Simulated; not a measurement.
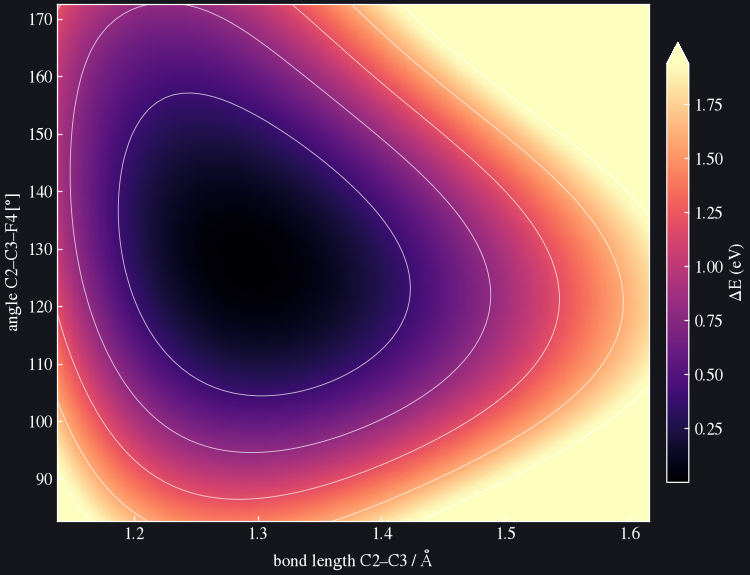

Energy landscape of C₂HF₂, SMILES F[C+]=CF, charge +1. Coordinates scanned: (1) bond length C2–C3; (2) angle C2–C3–F4. Nothing is relaxed (all other coordinates rigid). The scan uses a 15 × 15 grid. Points are written as (first, second). All energies are given in eV relative to the relaxed molecule at the same level. The calculation used RKS PBE0-D4/def2-TZVP.

Drawn: a smooth colour map with a few white contour lines, one colour for all values above the top of the scale. Between grid points the surface is interpolated. 

> Where are the wells?

The lowest grid point is at (1.309 Å, 127.6°), 0.008 eV from the relaxed molecule at the same level. It is the only kind of minimum in the scanned range. The highest grid point, (1.616 Å, 172.6°), lies 4.26 eV above the lowest. Round the minimum the valley is somewhat tilted: raising bond length C2–C3 shifts the best value of angle C2–C3–F4 downwards (coupling k₁₂/√(k₁₁k₂₂) about 0.3).

Grid values (eV):

```
angle C2–C3–F4 ↓, bond length C2–C3 →  1.138  1.172  1.206  1.240  1.274  1.309  1.343  1.377  1.411  1.445  1.479  1.514  1.548  1.582  1.616
                                172.6   1.24   0.95   0.81   0.80   0.89   1.08   1.32   1.62   1.95   2.32   2.70   3.10   3.50   3.89   4.27
                                166.2   1.09   0.79   0.64   0.61   0.68   0.84   1.06   1.33   1.64   1.97   2.32   2.69   3.05   3.40   3.75
                                159.8   1.00   0.68   0.51   0.46   0.50   0.63   0.82   1.06   1.33   1.63   1.95   2.28   2.61   2.94   3.26
                                153.3   0.96   0.61   0.41   0.33   0.34   0.44   0.60   0.80   1.04   1.31   1.60   1.91   2.21   2.52   2.82
                                146.9   0.94   0.56   0.33   0.22   0.20   0.27   0.40   0.58   0.79   1.04   1.30   1.59   1.88   2.17   2.46
                                140.5   0.95   0.54   0.28   0.14   0.10   0.14   0.24   0.39   0.59   0.81   1.06   1.33   1.60   1.88   2.17
                                134.0   0.99   0.55   0.26   0.10   0.03   0.04   0.13   0.26   0.43   0.64   0.88   1.13   1.40   1.67   1.95
                                127.6   1.05   0.60   0.29   0.10   0.01   0.01   0.07   0.19   0.35   0.55   0.77   1.02   1.27   1.54   1.82
                                121.2   1.16   0.68   0.36   0.15   0.05   0.03   0.08   0.19   0.34   0.53   0.74   0.98   1.23   1.50   1.77
                                114.8   1.29   0.81   0.47   0.26   0.15   0.12   0.16   0.26   0.40   0.58   0.79   1.03   1.28   1.53   1.80
                                108.3   1.46   0.97   0.63   0.42   0.31   0.28   0.32   0.41   0.55   0.73   0.94   1.17   1.41   1.67   1.93
                                101.9   1.65   1.17   0.83   0.62   0.52   0.49   0.54   0.64   0.78   0.96   1.17   1.40   1.65   1.90   2.16
                                 95.5   1.87   1.39   1.07   0.87   0.77   0.76   0.82   0.93   1.09   1.27   1.49   1.73   1.98   2.24   2.50
                                 89.0   2.10   1.64   1.33   1.15   1.07   1.08   1.15   1.28   1.46   1.66   1.89   2.15   2.41   2.68   2.94
                                 82.6   2.37   1.93   1.63   1.47   1.41   1.43   1.53   1.68   1.87   2.10   2.35   2.63   2.91   3.19   3.48
```

The input of one point:

```yaml
crystal:
  periodic: [false, false, false]
  atoms:
    - { symbol: F, position_ang: [0.336697, -1.177225, 1.549179] }
    - { symbol: C, position_ang: [0.061546, -0.503986, 0.58781] }
    - { symbol: C, position_ang: [-0.090471, 0.318886, -0.418795] }
    - { symbol: F, position_ang: [-1.036607, 0.32823, -1.287359] }
    - { symbol: H, position_ang: [0.722536, 1.064025, -0.468154] }
total_charge: 1
basis:
  gaussian: { orbitals: def2-TZVP }
hamiltonian:
  xc: pbe0
  dispersion: d4
output:
  forces: true
```

The whole map (225 points run) took 5.7 min on 1 thread of Intel(R) Xeon(R) 6975P-C (Granite Rapids), with other jobs on the host.
